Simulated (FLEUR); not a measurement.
# Fe2/Cr1/Fe2 (001) trilayer: which magnetic order is lowest

Aim: find out whether Fe2/Cr1/Fe2 (001) trilayer carries moments, and which collinear order costs least.

Program: FLEUR MaX-R8.1. Level of theory: PBE; all-electron FLAPW film, Dirac cores, scalar-relativistic bands. Results are calculated unless marked as measured.

## (1) The starting structure

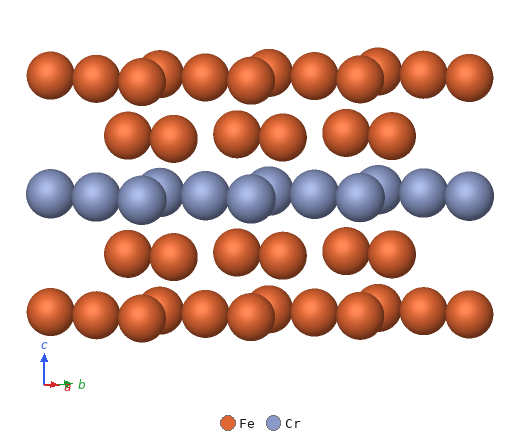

The cell as given, from the side, with the c axis up (iron orange, chromium light blue). 2×3×1 cells are drawn. Some periodic images of atoms are drawn too.

The cell holds 5 atoms: 4 Fe and 1 Cr. Cell: a = 2.866 Å, b = 2.866 Å, c = 19.732 Å, α = 90.0°, β = 90.0°, γ = 90.0°. Layers at typed spacings, unrelaxed. Vacuum lies along c.

As a file:

```cif
data_structure
_symmetry_space_group_name_H-M 'P 1'
_symmetry_Int_Tables_number 1
_cell_length_a 2.8660
_cell_length_b 2.8660
_cell_length_c 19.7320
_cell_angle_alpha 90.000
_cell_angle_beta 90.000
_cell_angle_gamma 90.000
_cell_volume 162.08
loop_
_atom_site_label
_atom_site_type_symbol
_atom_site_fract_x
_atom_site_fract_y
_atom_site_fract_z
_atom_site_occupancy
Fe1 Fe 0.00000 0.00000 0.35475 1
Fe2 Fe 0.50000 0.50000 0.42738 1
Cr3 Cr 0.00000 0.00000 0.50000 1
Fe4 Fe 0.50000 0.50000 0.57262 1
Fe5 Fe 0.00000 0.00000 0.64525 1
```

It is built of layers of Fe (space group 229) and Cr (space group 229).

## (2) Order 1, typed as ferro ++++

The parallel start is the test of whether parallel moments hold.

inpgen writes inp.xml from crystal.txt; cutoffs, mixing, functional, smearing and local orbitals are then set in the file. The k list default-1 (kpts.xml, not shown) is a Γ-centred 20×20×1 mesh; where the ranks do not divide the number of points, some are split in two of half the weight.

The input, inp.xml:

```
<?xml version="1.0" encoding="UTF-8" standalone="no"?>
<fleurInput fleurInputVersion="0.39">
   <comment>
      Fe4Cr
   </comment>
   <calculationSetup>
      <cutoffs Kmax="3.68" Gmax="11.0" GmaxXC="11.0" numbands="0"/>
      <scfLoop itmax="170" minDistance="0.00001" maxIterBroyd="15" imix="Anderson" alpha="0.03" precondParam="0.0" spinf="2.0" sdNocoIR="T"/>
      <coreElectrons ctail="T" frcor="F" kcrel="0" coretail_lmax="0"/>
      <xcFunctional name="pbe" relativisticCorrections="F"/>
      <magnetism jspins="2"/>
      <soc l_soc="F" theta="0.0" phi="0.0" spav="F"/>
      <expertModes spex="0" secvar="F"/>
      <geometryOptimization l_f="F" forcealpha="1.0" forcemix="BFGS" epsdisp="0.00001" epsforce="0.00001"/>
      <ldaU l_linMix="F" mixParam="0.05" spinf="1.0"/>
   </calculationSetup>
   <cell>
      <bzIntegration valenceElectrons="78.0" mode="hist" fermiSmearingEnergy="0.00183747">
         <kPointListSelection listName="default-1"/>
         <xi:include xmlns:xi="http://www.w3.org/2001/XInclude" href="kpts.xml"> </xi:include>
      </bzIntegration>
      <xi:include xmlns:xi="http://www.w3.org/2001/XInclude" href="sym.xml"> </xi:include>
      <filmLattice scale="1.0" dVac="16.09" dTilda="18.59">
         <bravaisMatrixFilm>
            <row-1>    5.4159550731035999     0.0000000000000000</row-1>
            <row-2>    0.0000000000000000     5.4159550731035999</row-2>
         </bravaisMatrixFilm>
         <vacuumEnergyParameters vacuum="1" spinUp="-.25" spinDown="-.25"/>
      </filmLattice>
   </cell>
   <atomSpecies>
      <species name="Iron (Fe) 2.801" element="Fe" atomicNumber="26">
         <mtSphere radius="2.23" gridPoints="737" logIncrement="0.016"/>
         <atomicCutoffs lmax="8" lnonsphr="6"/>
         <electronConfig flipSpins="F">
            <coreConfig>(1s1/2) (2s1/2) (2p1/2) (2p3/2)</coreConfig>
            <valenceConfig>(3s1/2) (3p1/2) (3p3/2) (4s1/2) (3d3/2) (3d5/2)</valenceConfig>
            <stateOccupation state="(3d3/2)" spinUp="1.4005" spinDown="0.9995"/>
            <stateOccupation state="(3d5/2)" spinUp="3.0" spinDown="0.6"/>
         </electronConfig>
         <energyParameters s="4" p="4" d="3" f="4"/>
         <lo type="SCLO" l="0" n="3" eDeriv="0"/>
         <lo type="SCLO" l="1" n="3" eDeriv="0"/>
      </species>
      <species name="Chromium (Cr)" element="Cr" atomicNumber="24">
         <mtSphere radius="2.23" gridPoints="737" logIncrement="0.016"/>
         <atomicCutoffs lmax="8" lnonsphr="6"/>
         <electronConfig flipSpins="F">
            <coreConfig>(1s1/2) (2s1/2) (2p1/2) (2p3/2)</coreConfig>
            <valenceConfig>(3s1/2) (3p1/2) (3p3/2) (4s1/2) (3d3/2) (3d5/2)</valenceConfig>
            <stateOccupation state="(4s1/2)" spinUp="0.500000" spinDown="0.500000"/>
            <stateOccupation state="(3d3/2)" spinUp="1.000000" spinDown="1.000000"/>
            <stateOccupation state="(3d5/2)" spinUp="1.500000" spinDown="1.500000"/>
         </electronConfig>
         <energyParameters s="4" p="4" d="3" f="4"/>
         <lo type="SCLO" l="0" n="3" eDeriv="0"/>
         <lo type="SCLO" l="1" n="3" eDeriv="0"/>
      </species>
   </atomSpecies>
   <atomGroups>
      <atomGroup species="Iron (Fe) 2.801">
         <filmPos label="                   1">.0000000000 .0000000000 -5.4159438709</filmPos>
         <filmPos label="                   5">.0000000000 .0000000000 5.4159438709</filmPos>
         <force calculate="T" relaxXYZ="TTT"/>
      </atomGroup>
      <atomGroup species="Iron (Fe) 2.801">
         <filmPos label="                   2">1.000/2.000 1.000/2.000 -2.7079719354</filmPos>
         <filmPos label="                   4">1.000/2.000 1.000/2.000 2.7079719354</filmPos>
         <force calculate="T" relaxXYZ="TTT"/>
      </atomGroup>
      <atomGroup species="Chromium (Cr)">
         <filmPos label="                   3">.0000000000 .0000000000 .0000000000</filmPos>
         <force calculate="T" relaxXYZ="TTT"/>
      </atomGroup>
   </atomGroups>
   <output dos="F" band="F" slice="F">
      <bandDOS minEnergy="-.5*Htr" maxEnergy="0.5*Htr" sigma="0.015" storeEVData="T"/>
      <plotting iplot="0" polar="F">
         <plot TwoD="T" vec1="  1.0  0.0  0.0" vec2="  0.0  1.0  0.0" vec3="  0.0  0.0  1.0" zero="  0.0  0.0 -0.5" file="plot"/>
      </plotting>
      <moessbauerParams electricFieldGradient="F" isomerShift="F" coreHyperfine="F" valenceHyperfine="F"/>
   </output>
</fleurInput>
```

The input, crystal.txt:

```
Fe4Cr
&input film=T cartesian=F /
2.86600000000  0.00000000000  0.00000000000
0.00000000000  2.86600000000  0.00000000000
0.00000000000  0.00000000000  1.00000000000
1.8897261246
1.0 1.0 1.0

5
26 0.00000000000  0.00000000000  -5.41594387088 : 2.801
26 0.50000000000  0.50000000000  -2.70797193544 : 2.801
24 0.00000000000  0.00000000000  0.00000000000
26 0.50000000000  0.50000000000  2.70797193544 : 2.801
26 0.00000000000  0.00000000000  5.41594387088 : 2.801

&kpt div1=20 div2=20 div3=1 gamma=T /
```

Run with:

```console
$ OMP_NUM_THREADS=1 inpgen -f crystal.txt > inpgen.log  # inp.xml is then edited as shown
$ OMP_NUM_THREADS=1 mpirun -n 4 fleur_MPI > fleur.log
```

The program printed:

```text
Welcome to FLEUR        (www.flapw.de)
      MaX-Release 8.1          (www.max-centre.eu)

 ========== k-point set info ==========
 Selected k-point list: default-1
 k-point list type: mesh
 0 x 0 x 0
 Number of k points: 68

 ------------Calculation Setup---------------------------
 Number of MPI-tasks      :            4
 Number of PE/node        :            4
 Number of OMP-threads    :            1
 k-points in parallel     :            4
 pe's per k-point         :            1
 No of k-point loops      :           17
 Eigenvalue solver        :       lapack
 Number of basis functions:          510
 Approximate size of matrices (H+S) per k-point:         0.004 GB
 --------------------------------------------------------
 Iteration:     1   Distance:      47.22277998 me/bohr^3
 Iteration:     2   Distance:      29.90903114 me/bohr^3
 Iteration:     3   Distance:      15.29460788 me/bohr^3
 Iteration:     4   Distance:      16.98980424 me/bohr^3
 Iteration:     5   Distance:      12.40852278 me/bohr^3
 Iteration:     6   Distance:       9.51409263 me/bohr^3
 Iteration:     7   Distance:       9.42403640 me/bohr^3
 Iteration:     8   Distance:       7.38616936 me/bohr^3
 Iteration:     9   Distance:       7.31640877 me/bohr^3
 Iteration:    10   Distance:       4.77171488 me/bohr^3
[... 37 iterations left out ...]
 Iteration:    48   Distance:       0.00054857 me/bohr^3
 Iteration:    49   Distance:       0.00045128 me/bohr^3
 Iteration:    50   Distance:       0.00040409 me/bohr^3
 Iteration:    51   Distance:       0.00036295 me/bohr^3
 Iteration:    52   Distance:       0.00025183 me/bohr^3
 Iteration:    53   Distance:       0.00013296 me/bohr^3
 Iteration:    54   Distance:       0.00005665 me/bohr^3
 Iteration:    55   Distance:       0.00003649 me/bohr^3
 Iteration:    56   Distance:       0.00001132 me/bohr^3
 Iteration:    57   Distance:       0.00000370 me/bohr^3

 ********************************************************************
 Run finished successfully
 Stop message:
   all done
 ********************************************************************

--- out.xml (last complete iteration) ---
<iteration numberForCurrentRun="   57" overallNumber="   57">
         [... left out ...]
         <bandgap value="0.0082668038" units="eV"/>
         <sumValenceSingleParticleEnergies value="-101.2318335312" units="Htr"/>
         <FermiEnergy value="-0.1354185991" units="Htr"/>
         <valenceDensity>
            <mtCharges spin="1">
               <mtCharge atomType="1" total="8.7356534" s="1.1758323" p="3.0940569" d="4.4580983" f="0.0059418"/>
               <mtCharge atomType="2" total="8.3796362" s="1.1853190" p="3.1567584" d="4.0242506" f="0.0104419"/>
               <mtCharge atomType="3" total="5.9977057" s="1.1378044" p="3.1161849" d="1.7278558" f="0.0123578"/>
            </mtCharges>
            <mtCharges spin="2">
               <mtCharge atomType="1" total="5.7627843" s="1.1573257" p="3.0979206" d="1.5013478" f="0.0050886"/>
               <mtCharge atomType="2" total="6.3729428" s="1.1811117" p="3.1757565" d="2.0046276" f="0.0092584"/>
               <mtCharge atomType="3" total="6.4351186" s="1.1505952" p="3.1424015" d="2.1296209" f="0.0103306"/>
            </mtCharges>
            <spinDependentCharge spin="1" total="43.7610285" interstitial="3.3861715" mtSpheres="40.2282849" vacuum1="0.0732860"/>
            <spinDependentCharge spin="2" total="34.2389717" interstitial="3.4410798" mtSpheres="30.7065729" vacuum1="0.0456595"/>
            <totalCharge value="78.0000002314"/>
         </valenceDensity>
         [... left out ...]
         <allElectronCharges>
            <spinDependentCharge spin="1" total="68.7610285" interstitial="3.3861715" mtSpheres="65.2282849" vacuum1="0.0732860"/>
            <spinDependentCharge spin="2" total="59.2389717" interstitial="3.4410798" mtSpheres="55.7065729" vacuum1="0.0456595"/>
            <totalCharge value="128.0000002327"/>
         </allElectronCharges>
         <magneticMomentsInMTSpheres units="muBohr">
            <globalMagMoment atomType="1" vec="0.00000   0.00000   2.97287"/>
            <localMagMoment atomType="1" vec="0.00000   0.00000   2.97287"/>
            <globalMagMoment atomType="2" vec="0.00000   0.00000   2.00669"/>
            <localMagMoment atomType="2" vec="0.00000   0.00000   2.00669"/>
            <globalMagMoment atomType="3" vec="0.00000   0.00000  -0.43741"/>
            <localMagMoment atomType="3" vec="0.00000   0.00000  -0.43741"/>
         </magneticMomentsInMTSpheres>
         <moessbauerParams unitsHFF="kG" unitsIS="e/bohr^3" unitsEFG="Htr/bohr^2">
         </moessbauerParams>
         <totalEnergy value="    -6141.9890403322" units="Htr">
            <sumOfEigenvalues value="    -3616.2151991133">
               <coreElectrons value="-3514.9833655821"/>
               <valenceElectrons value="-101.2318335312"/>
            </sumOfEigenvalues>
            <densityCoulombPotentialIntegral value="-9486.3021291867"/>
            <densityEffectivePotentialIntegral value="-9839.8733003968"/>
            <chargeDenXCDenIntegral value="-272.4419860242"/>
            <FockExchangeEnergyValence value="0.0000000000"/>
            <FockExchangeEnergyCore value="0.0000000000"/>
            <atomTypeDependentContributions atomType="1">
               <electronNucleiInteractionDifferentMTs value="3035.4624205250"/>
               <MadelungTerm value="-12.5709292287"/>
            </atomTypeDependentContributions>
            <atomTypeDependentContributions atomType="2">
               <electronNucleiInteractionDifferentMTs value="3038.5109942393"/>
               <MadelungTerm value="-9.7131516395"/>
            </atomTypeDependentContributions>
            <atomTypeDependentContributions atomType="3">
               <electronNucleiInteractionDifferentMTs value="1247.9713710000"/>
               <MadelungTerm value="-5.8252243656"/>
            </atomTypeDependentContributions>
            <tkbTimesEntropy value="0.0022546157"/>
            <freeEnergy value="-6141.9912949478"/>
            <extrapolationTo0K value="-6141.9901676400"/>
         </totalEnergy>
         <densityConvergence units="me/bohr^3">
            <chargeDensity spin="1" distance="0.0000025407"/>
            <chargeDensity spin="2" distance="0.0000023809"/>
            <overallChargeDensity distance="0.0000032517"/>
            <spinDensity distance="0.0000036980"/>
         </densityConvergence>
      </iteration>
```

It took 3.8 min on 4 MPI ranks of Arm Neoverse V2, shared host; peak memory 0.33 GiB; 15 min of CPU time.

Spin moment in the muffin-tin sphere by atom:

```
atom  spin moment in the muffin-tin sphere (μB)
 Fe1                                       2.97
 Fe2                                       2.01
 Cr3                                      -0.44
 Fe4                                       2.01
 Fe5                                       2.97
```

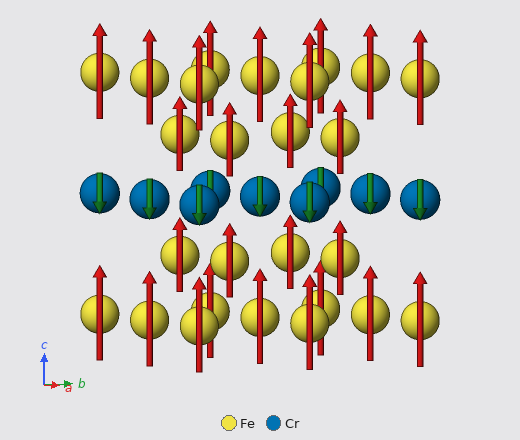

Spin moment in the muffin-tin sphere as arrows, the longest 2.97 μB. Up and down stand for the sign. Arrows give size and sign along the axis of quantisation, drawn up and down the page. Each arrow also spans its atom, so small moments look longer than they are. The two directions have two colours. 2×2×1 cells are drawn. Some periodic images of atoms are drawn too.

This step gave:

```yaml
free_energy: -167132.0974 eV
program_s_band_gap_on_this_mesh_in_a_metal_only_a_level_spacing: 0.008267 eV
magnetization: 9.522 μB
final_state: ferromagnetic, with opposed induced moments
```

After 57 cycles the largest moment stands at 2.97 μB.

(Continued in part 2 of 2.)

[Logs and program files are shortened in this print: banners, set-up blocks, solver, clock and traceback lines can be left out without a mark of their own.]

[Logs are printed without paths, hosts, clocks, repeated set-up lines and the standing remarks that a program may print on its own settings, such as how far it seeks lower states.]

[Hosts, paths, dates, database ids (printed as entryN), source tags and the programs' standing remarks are cut or masked in the printed files.]

[Where a cell is said to come from a database of computed structures, the database is the Materials Project.]
